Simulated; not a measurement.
**Molecular dynamics of GaH4 (part 1 of 4)**

System: GaH4, multiplicity 2.
Method: UKS PBE/def2-SVP.

It belongs to a series of runs on one base structure; here: dynamics from the highest image of the converged band. Figures and captions count atoms from 1; the log counts them from 0 in places.

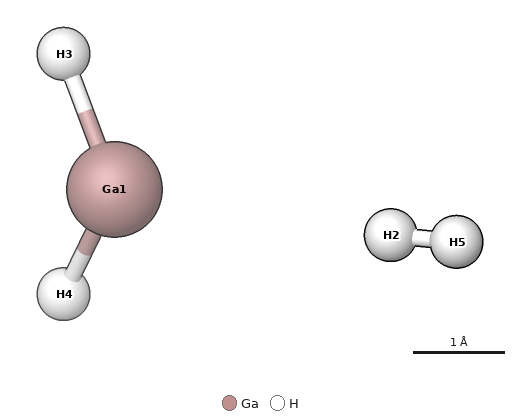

The structure as given in the input (ball-and-stick view, seen at a tilt; atoms are numbered from 1 in the order of the input). Sticks mark near contacts. Bond lengths as drawn: Ga–H 1.61 Å and H–H 0.77 Å.

Input file:
```yaml
crystal:
  periodic: [false, false, false]
  atoms:
    - { symbol: Ga, position_ang: [0.002305, 0.124817, -0.636465] }
    - { symbol: H, position_ang: [-0.006422, 0.108235, 2.864462] }
    - { symbol: H, position_ang: [1.402348, -0.090594, -1.406793] }
    - { symbol: H, position_ang: [-1.390866, -0.111476, -1.413104] }
    - { symbol: H, position_ang: [-0.007366, -0.030981, 3.6219] }
magnetization:
  spin_polarized: true
  initial_magnetization: 1
basis:
  gaussian: { orbitals: def2-SVP }
hamiltonian:
  xc: pbe
md:
  timestep: 0.5
  n_steps: 200
  ensemble: nve
  temperature: 300.0
  initial_velocities: maxwell_boltzmann
  seed: 11544
```

Hardware: 1 thread of Arm Neoverse V1, 24 GiB of memory available, shared host.

Run as:
```bash
dft run input.yaml --threads 1 --pin off --max-ram 2048MiB --backend cpu --events-out ev --progress --plain --runs-dir out
```

The program's output:
```
Engine: dft, aarch64-unknown-linux-gnu
Functional definition: PBE
  parameter kappa = 0.804
  parameter beta = 0.06672455060314922
  exchange = pbe_x(kappa = kappa, mu = beta*pi^2/3)
  correlation = pbe_c(beta = beta)
587 factors; their error is unknown
mean field evaluation 1: about -52423.9818 eV, gradient 2.0e1 eV
mean field evaluation 2: about -52423.6056 eV, gradient 2.7e1 eV
mean field evaluation 4: about -52425.4762 eV, gradient 4.6e-1 eV
mean field evaluation 8: about -52425.4552 eV, gradient 3.4e-3 eV
mean field -52425.45515341 eV, -1926.5999416381 hartree, gradient 3.4e-5 eV, S^2 0.751159; 0 other end points of the search recorded, 0 dependent functions left out
the calculation of the forces begins
reference -52425.45519107 eV, -1926.5999430219 hartree; 18, 17 occupied and 34, 35 virtual orbitals, 587 factors
md step     0: t =     0.00 fs  T =   300.0 K  F+E_penalty+E_count = -52425.45515341 eV  E_kin = 0.116334 eV  conserved = -52425.33881941 eV  (25 SCF iters)
these checks for a lower state are left out or cut short: starts, cluster_reference, orbital_swaps, neighbouring_geometries, increment
587 factors; their error is unknown
mean field evaluation 16: about -52425.4749 eV, gradient 7.7e-4 eV
mean field -52425.45130832 eV, -1926.5998003335 hartree, gradient 4.1e-5 eV, S^2 0.751151; 0 other end points of the search recorded, 0 dependent functions left out
the calculation of the forces begins
reference -52425.45134595 eV, -1926.5998017165 hartree; 18, 17 occupied and 34, 35 virtual orbitals, 587 factors
md step     1: t =     0.50 fs  T =   290.5 K  F+E_penalty+E_count = -52425.45130832 eV  E_kin = 0.112649 eV  conserved = -52425.33865973 eV  (25 SCF iters)
[... from here on the SCF iterations and repeated set-up lines of each step are left out, up to the last step ...]
md step     2: t =     1.00 fs  T =   267.2 K  F+E_penalty+E_count = -52425.44196883 eV  E_kin = 0.103624 eV  conserved = -52425.33834491 eV  (24 SCF iters)
md step     3: t =     1.50 fs  T =   242.2 K  F+E_penalty+E_count = -52425.43196413 eV  E_kin = 0.093913 eV  conserved = -52425.33805073 eV  (25 SCF iters)
md step     4: t =     2.00 fs  T =   227.0 K  F+E_penalty+E_count = -52425.42590558 eV  E_kin = 0.088007 eV  conserved = -52425.33789855 eV  (24 SCF iters)
md step     5: t =     2.50 fs  T =   227.6 K  F+E_penalty+E_count = -52425.42620476 eV  E_kin = 0.088266 eV  conserved = -52425.33793920 eV  (23 SCF iters)
md step     6: t =     3.00 fs  T =   242.6 K  F+E_penalty+E_count = -52425.43221528 eV  E_kin = 0.094058 eV  conserved = -52425.33815763 eV  (22 SCF iters)
md step     7: t =     3.50 fs  T =   263.1 K  F+E_penalty+E_count = -52425.44048958 eV  E_kin = 0.102019 eV  conserved = -52425.33847081 eV  (25 SCF iters)
md step     8: t =     4.00 fs  T =   277.1 K  F+E_penalty+E_count = -52425.44616309 eV  E_kin = 0.107435 eV  conserved = -52425.33872769 eV  (25 SCF iters)
md step     9: t =     4.50 fs  T =   274.9 K  F+E_penalty+E_count = -52425.44536970 eV  E_kin = 0.106618 eV  conserved = -52425.33875197 eV  (25 SCF iters)
md step    10: t =     5.00 fs  T =   256.4 K  F+E_penalty+E_count = -52425.43790220 eV  E_kin = 0.099438 eV  conserved = -52425.33846402 eV  (25 SCF iters)
md step    11: t =     5.50 fs  T =   232.6 K  F+E_penalty+E_count = -52425.42823690 eV  E_kin = 0.090216 eV  conserved = -52425.33802083 eV  (25 SCF iters)
md step    12: t =     6.00 fs  T =   219.9 K  F+E_penalty+E_count = -52425.42302960 eV  E_kin = 0.085260 eV  conserved = -52425.33776944 eV  (24 SCF iters)
md step    13: t =     6.50 fs  T =   227.1 K  F+E_penalty+E_count = -52425.42599803 eV  E_kin = 0.088063 eV  conserved = -52425.33793505 eV  (24 SCF iters)
md step    14: t =     7.00 fs  T =   248.4 K  F+E_penalty+E_count = -52425.43469159 eV  E_kin = 0.096318 eV  conserved = -52425.33837325 eV  (25 SCF iters)
md step    15: t =     7.50 fs  T =   267.7 K  F+E_penalty+E_count = -52425.44255732 eV  E_kin = 0.103827 eV  conserved = -52425.33873078 eV  (25 SCF iters)
md step    16: t =     8.00 fs  T =   271.6 K  F+E_penalty+E_count = -52425.44410103 eV  E_kin = 0.105315 eV  conserved = -52425.33878636 eV  (25 SCF iters)
md step    17: t =     8.50 fs  T =   257.2 K  F+E_penalty+E_count = -52425.43830566 eV  E_kin = 0.099735 eV  conserved = -52425.33857068 eV  (25 SCF iters)
md step    18: t =     9.00 fs  T =   232.4 K  F+E_penalty+E_count = -52425.42836857 eV  E_kin = 0.090116 eV  conserved = -52425.33825246 eV  (27 SCF iters)
md step    19: t =     9.50 fs  T =   209.5 K  F+E_penalty+E_count = -52425.41922393 eV  E_kin = 0.081231 eV  conserved = -52425.33799320 eV  (25 SCF iters)
md step    20: t =    10.00 fs  T =   198.7 K  F+E_penalty+E_count = -52425.41494937 eV  E_kin = 0.077053 eV  conserved = -52425.33789642 eV  (28 SCF iters)
md step    21: t =    10.50 fs  T =   203.9 K  F+E_penalty+E_count = -52425.41707958 eV  E_kin = 0.079085 eV  conserved = -52425.33799441 eV  (24 SCF iters)
md step    22: t =    11.00 fs  T =   221.3 K  F+E_penalty+E_count = -52425.42406171 eV  E_kin = 0.085808 eV  conserved = -52425.33825357 eV  (26 SCF iters)
md step    23: t =    11.50 fs  T =   240.5 K  F+E_penalty+E_count = -52425.43182743 eV  E_kin = 0.093257 eV  conserved = -52425.33857008 eV  (26 SCF iters)
md step    24: t =    12.00 fs  T =   249.4 K  F+E_penalty+E_count = -52425.43550722 eV  E_kin = 0.096730 eV  conserved = -52425.33877700 eV  (27 SCF iters)
md step    25: t =    12.50 fs  T =   240.7 K  F+E_penalty+E_count = -52425.43206392 eV  E_kin = 0.093356 eV  conserved = -52425.33870810 eV  (26 SCF iters)
md step    26: t =    13.00 fs  T =   217.7 K  F+E_penalty+E_count = -52425.42274088 eV  E_kin = 0.084401 eV  conserved = -52425.33833993 eV  (26 SCF iters)
md step    27: t =    13.50 fs  T =   194.2 K  F+E_penalty+E_count = -52425.41320694 eV  E_kin = 0.075302 eV  conserved = -52425.33790488 eV  (24 SCF iters)
md step    28: t =    14.00 fs  T =   186.2 K  F+E_penalty+E_count = -52425.40997822 eV  E_kin = 0.072221 eV  conserved = -52425.33775758 eV  (23 SCF iters)
md step    29: t =    14.50 fs  T =   199.1 K  F+E_penalty+E_count = -52425.41523726 eV  E_kin = 0.077208 eV  conserved = -52425.33802878 eV  (24 SCF iters)
md step    30: t =    15.00 fs  T =   223.0 K  F+E_penalty+E_count = -52425.42496013 eV  E_kin = 0.086482 eV  conserved = -52425.33847853 eV  (26 SCF iters)
md step    31: t =    15.50 fs  T =   241.4 K  F+E_penalty+E_count = -52425.43236302 eV  E_kin = 0.093604 eV  conserved = -52425.33875894 eV  (25 SCF iters)
md step    32: t =    16.00 fs  T =   243.2 K  F+E_penalty+E_count = -52425.43304674 eV  E_kin = 0.094324 eV  conserved = -52425.33872267 eV  (27 SCF iters)
md step    33: t =    16.50 fs  T =   229.3 K  F+E_penalty+E_count = -52425.42737018 eV  E_kin = 0.088912 eV  conserved = -52425.33845772 eV  (27 SCF iters)
md step    34: t =    17.00 fs  T =   209.3 K  F+E_penalty+E_count = -52425.41929662 eV  E_kin = 0.081152 eV  conserved = -52425.33814431 eV  (27 SCF iters)
md step    35: t =    17.50 fs  T =   195.3 K  F+E_penalty+E_count = -52425.41367697 eV  E_kin = 0.075745 eV  conserved = -52425.33793238 eV  (25 SCF iters)
md step    36: t =    18.00 fs  T =   195.8 K  F+E_penalty+E_count = -52425.41384395 eV  E_kin = 0.075941 eV  conserved = -52425.33790262 eV  (25 SCF iters)
md step    37: t =    18.50 fs  T =   212.0 K  F+E_penalty+E_count = -52425.42026593 eV  E_kin = 0.082199 eV  conserved = -52425.33806661 eV  (24 SCF iters)
md step    38: t =    19.00 fs  T =   237.2 K  F+E_penalty+E_count = -52425.43035050 eV  E_kin = 0.091982 eV  conserved = -52425.33836838 eV  (27 SCF iters)
md step    39: t =    19.50 fs  T =   259.7 K  F+E_penalty+E_count = -52425.43938955 eV  E_kin = 0.100709 eV  conserved = -52425.33868006 eV  (27 SCF iters)
md step    40: t =    20.00 fs  T =   267.7 K  F+E_penalty+E_count = -52425.44264157 eV  E_kin = 0.103822 eV  conserved = -52425.33881986 eV  (27 SCF iters)
md step    41: t =    20.50 fs  T =   256.5 K  F+E_penalty+E_count = -52425.43812698 eV  E_kin = 0.099477 eV  conserved = -52425.33865015 eV  (26 SCF iters)
md step    42: t =    21.00 fs  T =   233.1 K  F+E_penalty+E_count = -52425.42862403 eV  E_kin = 0.090402 eV  conserved = -52425.33822163 eV  (26 SCF iters)
md step    43: t =    21.50 fs  T =   213.6 K  F+E_penalty+E_count = -52425.42068222 eV  E_kin = 0.082846 eV  conserved = -52425.33783614 eV  (26 SCF iters)
md step    44: t =    22.00 fs  T =   212.1 K  F+E_penalty+E_count = -52425.42006193 eV  E_kin = 0.082242 eV  conserved = -52425.33781968 eV  (24 SCF iters)
md step    45: t =    22.50 fs  T =   229.1 K  F+E_penalty+E_count = -52425.42701059 eV  E_kin = 0.088829 eV  conserved = -52425.33818187 eV  (24 SCF iters)
md step    46: t =    23.00 fs  T =   251.5 K  F+E_penalty+E_count = -52425.43612331 eV  E_kin = 0.097518 eV  conserved = -52425.33860571 eV  (26 SCF iters)
md step    47: t =    23.50 fs  T =   263.4 K  F+E_penalty+E_count = -52425.44092770 eV  E_kin = 0.102145 eV  conserved = -52425.33878242 eV  (26 SCF iters)
md step    48: t =    24.00 fs  T =   257.6 K  F+E_penalty+E_count = -52425.43853355 eV  E_kin = 0.099885 eV  conserved = -52425.33864897 eV  (26 SCF iters)
md step    49: t =    24.50 fs  T =   238.4 K  F+E_penalty+E_count = -52425.43078411 eV  E_kin = 0.092442 eV  conserved = -52425.33834201 eV  (27 SCF iters)
md step    50: t =    25.00 fs  T =   217.4 K  F+E_penalty+E_count = -52425.42232670 eV  E_kin = 0.084284 eV  conserved = -52425.33804270 eV  (26 SCF iters)
md step    51: t =    25.50 fs  T =   206.1 K  F+E_penalty+E_count = -52425.41781406 eV  E_kin = 0.079932 eV  conserved = -52425.33788207 eV  (25 SCF iters)
md step    52: t =    26.00 fs  T =   211.1 K  F+E_penalty+E_count = -52425.41977567 eV  E_kin = 0.081857 eV  conserved = -52425.33791851 eV  (26 SCF iters)
md step    53: t =    26.50 fs  T =   230.8 K  F+E_penalty+E_count = -52425.42763502 eV  E_kin = 0.089494 eV  conserved = -52425.33814152 eV  (26 SCF iters)
md step    54: t =    27.00 fs  T =   256.4 K  F+E_penalty+E_count = -52425.43788884 eV  E_kin = 0.099419 eV  conserved = -52425.33847015 eV  (26 SCF iters)
md step    55: t =    27.50 fs  T =   275.2 K  F+E_penalty+E_count = -52425.44545965 eV  E_kin = 0.106708 eV  conserved = -52425.33875186 eV  (26 SCF iters)
md step    56: t =    28.00 fs  T =   276.8 K  F+E_penalty+E_count = -52425.44614213 eV  E_kin = 0.107339 eV  conserved = -52425.33880271 eV  (26 SCF iters)
md step    57: t =    28.50 fs  T =   260.1 K  F+E_penalty+E_count = -52425.43939268 eV  E_kin = 0.100865 eV  conserved = -52425.33852789 eV  (26 SCF iters)
md step    58: t =    29.00 fs  T =   236.0 K  F+E_penalty+E_count = -52425.42957601 eV  E_kin = 0.091503 eV  conserved = -52425.33807345 eV  (25 SCF iters)
md step    59: t =    29.50 fs  T =   221.3 K  F+E_penalty+E_count = -52425.42361203 eV  E_kin = 0.085823 eV  conserved = -52425.33778908 eV  (26 SCF iters)
md step    60: t =    30.00 fs  T =   226.5 K  F+E_penalty+E_count = -52425.42574553 eV  E_kin = 0.087819 eV  conserved = -52425.33792627 eV  (26 SCF iters)
md step    61: t =    30.50 fs  T =   246.5 K  F+E_penalty+E_count = -52425.43394280 eV  E_kin = 0.095586 eV  conserved = -52425.33835728 eV  (26 SCF iters)
md step    62: t =    31.00 fs  T =   265.6 K  F+E_penalty+E_count = -52425.44172355 eV  E_kin = 0.103002 eV  conserved = -52425.33872148 eV  (26 SCF iters)
md step    63: t =    31.50 fs  T =   269.9 K  F+E_penalty+E_count = -52425.44343688 eV  E_kin = 0.104656 eV  conserved = -52425.33878079 eV  (26 SCF iters)
md step    64: t =    32.00 fs  T =   256.3 K  F+E_penalty+E_count = -52425.43794160 eV  E_kin = 0.099383 eV  conserved = -52425.33855855 eV  (26 SCF iters)
md step    65: t =    32.50 fs  T =   232.7 K  F+E_penalty+E_count = -52425.42847231 eV  E_kin = 0.090247 eV  conserved = -52425.33822556 eV  (26 SCF iters)
md step    66: t =    33.00 fs  T =   211.9 K  F+E_penalty+E_count = -52425.42012460 eV  E_kin = 0.082170 eV  conserved = -52425.33795464 eV  (26 SCF iters)
md step    67: t =    33.50 fs  T =   204.5 K  F+E_penalty+E_count = -52425.41713516 eV  E_kin = 0.079282 eV  conserved = -52425.33785319 eV  (25 SCF iters)
md step    68: t =    34.00 fs  T =   214.4 K  F+E_penalty+E_count = -52425.42110782 eV  E_kin = 0.083152 eV  conserved = -52425.33795551 eV  (25 SCF iters)
md step    69: t =    34.50 fs  T =   237.8 K  F+E_penalty+E_count = -52425.43042918 eV  E_kin = 0.092203 eV  conserved = -52425.33822660 eV  (26 SCF iters)
md step    70: t =    35.00 fs  T =   263.8 K  F+E_penalty+E_count = -52425.44086280 eV  E_kin = 0.102304 eV  conserved = -52425.33855831 eV  (25 SCF iters)
md step    71: t =    35.50 fs  T =   279.9 K  F+E_penalty+E_count = -52425.44733640 eV  E_kin = 0.108559 eV  conserved = -52425.33877741 eV  (25 SCF iters)
md step    72: t =    36.00 fs  T =   278.4 K  F+E_penalty+E_count = -52425.44667218 eV  E_kin = 0.107959 eV  conserved = -52425.33871322 eV  (25 SCF iters)
md step    73: t =    36.50 fs  T =   262.4 K  F+E_penalty+E_count = -52425.44009455 eV  E_kin = 0.101750 eV  conserved = -52425.33834498 eV  (25 SCF iters)
md step    74: t =    37.00 fs  T =   246.0 K  F+E_penalty+E_count = -52425.43332167 eV  E_kin = 0.095407 eV  conserved = -52425.33791458 eV  (26 SCF iters)
md step    75: t =    37.50 fs  T =   245.1 K  F+E_penalty+E_count = -52425.43282965 eV  E_kin = 0.095047 eV  conserved = -52425.33778309 eV  (24 SCF iters)
md step    76: t =    38.00 fs  T =   264.3 K  F+E_penalty+E_count = -52425.44056803 eV  E_kin = 0.102494 eV  conserved = -52425.33807384 eV  (24 SCF iters)
md step    77: t =    38.50 fs  T =   293.1 K  F+E_penalty+E_count = -52425.45219171 eV  E_kin = 0.113659 eV  conserved = -52425.33853251 eV  (25 SCF iters)
md step    78: t =    39.00 fs  T =   314.4 K  F+E_penalty+E_count = -52425.46072392 eV  E_kin = 0.121920 eV  conserved = -52425.33880407 eV  (25 SCF iters)
md step    79: t =    39.50 fs  T =   317.4 K  F+E_penalty+E_count = -52425.46181257 eV  E_kin = 0.123062 eV  conserved = -52425.33875047 eV  (25 SCF iters)
md step    80: t =    40.00 fs  T =   303.2 K  F+E_penalty+E_count = -52425.45602810 eV  E_kin = 0.117561 eV  conserved = -52425.33846726 eV  (26 SCF iters)
md step    81: t =    40.50 fs  T =   282.2 K  F+E_penalty+E_count = -52425.44758762 eV  E_kin = 0.109448 eV  conserved = -52425.33813963 eV  (26 SCF iters)
md step    82: t =    41.00 fs  T =   267.2 K  F+E_penalty+E_count = -52425.44154511 eV  E_kin = 0.103625 eV  conserved = -52425.33792015 eV  (26 SCF iters)
md step    83: t =    41.50 fs  T =   266.8 K  F+E_penalty+E_count = -52425.44134267 eV  E_kin = 0.103453 eV  conserved = -52425.33788936 eV  (24 SCF iters)
md step    84: t =    42.00 fs  T =   282.1 K  F+E_penalty+E_count = -52425.44746588 eV  E_kin = 0.109409 eV  conserved = -52425.33805644 eV  (27 SCF iters)
md step    85: t =    42.50 fs  T =   306.7 K  F+E_penalty+E_count = -52425.45728807 eV  E_kin = 0.118928 eV  conserved = -52425.33836042 eV  (25 SCF iters)
md step    86: t =    43.00 fs  T =   328.6 K  F+E_penalty+E_count = -52425.46609726 eV  E_kin = 0.127431 eV  conserved = -52425.33866666 eV  (25 SCF iters)
md step    87: t =    43.50 fs  T =   336.5 K  F+E_penalty+E_count = -52425.46928190 eV  E_kin = 0.130490 eV  conserved = -52425.33879145 eV  (24 SCF iters)
md step    88: t =    44.00 fs  T =   326.4 K  F+E_penalty+E_count = -52425.46516250 eV  E_kin = 0.126561 eV  conserved = -52425.33860103 eV  (24 SCF iters)
md step    89: t =    44.50 fs  T =   306.1 K  F+E_penalty+E_count = -52425.45686843 eV  E_kin = 0.118700 eV  conserved = -52425.33816844 eV  (24 SCF iters)
md step    90: t =    45.00 fs  T =   292.0 K  F+E_penalty+E_count = -52425.45103231 eV  E_kin = 0.113221 eV  conserved = -52425.33781145 eV  (25 SCF iters)
md step    91: t =    45.50 fs  T =   297.0 K  F+E_penalty+E_count = -52425.45300161 eV  E_kin = 0.115158 eV  conserved = -52425.33784364 eV  (24 SCF iters)
md step    92: t =    46.00 fs  T =   319.9 K  F+E_penalty+E_count = -52425.46229932 eV  E_kin = 0.124059 eV  conserved = -52425.33824076 eV  (25 SCF iters)
md step    93: t =    46.50 fs  T =   346.3 K  F+E_penalty+E_count = -52425.47297178 eV  E_kin = 0.134304 eV  conserved = -52425.33866775 eV  (24 SCF iters)
md step    94: t =    47.00 fs  T =   360.1 K  F+E_penalty+E_count = -52425.47845466 eV  E_kin = 0.139628 eV  conserved = -52425.33882707 eV  (27 SCF iters)
md step    95: t =    47.50 fs  T =   354.4 K  F+E_penalty+E_count = -52425.47608894 eV  E_kin = 0.137412 eV  conserved = -52425.33867651 eV  (27 SCF iters)
md step    96: t =    48.00 fs  T =   334.3 K  F+E_penalty+E_count = -52425.46798197 eV  E_kin = 0.129620 eV  conserved = -52425.33836207 eV  (27 SCF iters)
md step    97: t =    48.50 fs  T =   311.6 K  F+E_penalty+E_count = -52425.45891204 eV  E_kin = 0.120848 eV  conserved = -52425.33806417 eV  (27 SCF iters)
md step    98: t =    49.00 fs  T =   298.1 K  F+E_penalty+E_count = -52425.45351762 eV  E_kin = 0.115607 eV  conserved = -52425.33791024 eV  (27 SCF iters)
md step    99: t =    49.50 fs  T =   299.8 K  F+E_penalty+E_count = -52425.45422940 eV  E_kin = 0.116276 eV  conserved = -52425.33795362 eV  (28 SCF iters)
md step   100: t =    50.00 fs  T =   315.1 K  F+E_penalty+E_count = -52425.46037143 eV  E_kin = 0.122193 eV  conserved = -52425.33817841 eV  (27 SCF iters)
md step   101: t =    50.50 fs  T =   335.1 K  F+E_penalty+E_count = -52425.46843133 eV  E_kin = 0.129933 eV  conserved = -52425.33849792 eV  (28 SCF iters)
md step   102: t =    51.00 fs  T =   347.5 K  F+E_penalty+E_count = -52425.47350634 eV  E_kin = 0.134751 eV  conserved = -52425.33875532 eV  (28 SCF iters)
md step   103: t =    51.50 fs  T =   343.1 K  F+E_penalty+E_count = -52425.47180483 eV  E_kin = 0.133035 eV  conserved = -52425.33877025 eV  (27 SCF iters)
md step   104: t =    52.00 fs  T =   322.1 K  F+E_penalty+E_count = -52425.46335842 eV  E_kin = 0.124893 eV  conserved = -52425.33846582 eV  (25 SCF iters)
md step   105: t =    52.50 fs  T =   296.5 K  F+E_penalty+E_count = -52425.45298895 eV  E_kin = 0.114979 eV  conserved = -52425.33800950 eV  (27 SCF iters)
md step   106: t =    53.00 fs  T =   283.3 K  F+E_penalty+E_count = -52425.44762784 eV  E_kin = 0.109870 eV  conserved = -52425.33775744 eV  (24 SCF iters)
md step   107: t =    53.50 fs  T =   291.7 K  F+E_penalty+E_count = -52425.45104312 eV  E_kin = 0.113112 eV  conserved = -52425.33793124 eV  (23 SCF iters)
```

Time and hardware: the PBE/def2-SVP dynamics run behind this (5 atoms in its input) took 4.2 min of wall time on one thread of Arm Neoverse V1. The machine was shared with other jobs. The program was a development build.
